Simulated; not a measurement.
# Vibrational modes of LiLaO₂

LiLaO₂ (space group P4̄m2, No. 115); a = 3.986 Å and c = 3.518 Å. The arrows show how the atoms move in one of the vibrations at the zone centre; half a period later all arrows turn round. Modes computed with PBE by linear response (a plane-wave cutoff of 420 eV and 6 × 6 × 6 k-points).

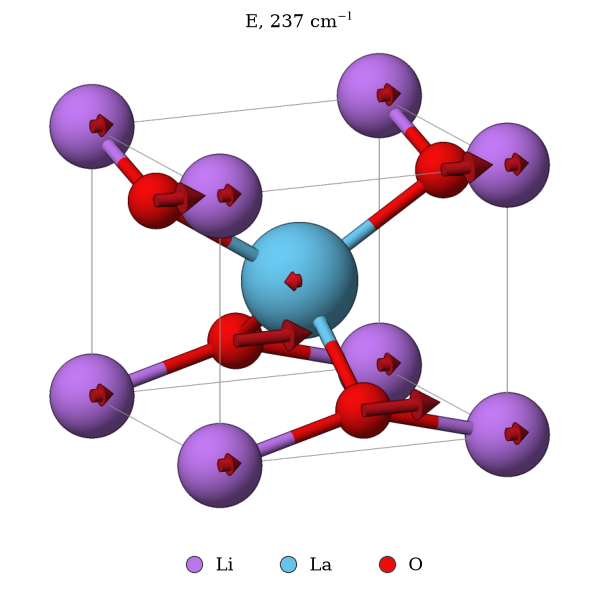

The E mode at 237 cm⁻¹ is twofold, so the motion can also point elsewhere; in it O has 78 % of the kinetic energy. It absorbs infrared light. For polar vibrations these are the transverse frequencies; the longitudinal partner, which the crystal's own electric field lifts, lies higher.

The structure was drawn up for calculations; no measured crystal of this kind stands behind it.

Measured cost: 25 s on 4 threads of Intel Xeon Platinum 8559C (Emerald Rapids), shared host (DFPT phonons, PBE, LiLaO2, 4 atoms, k-mesh 6×6×6, cutoff 420 eV).
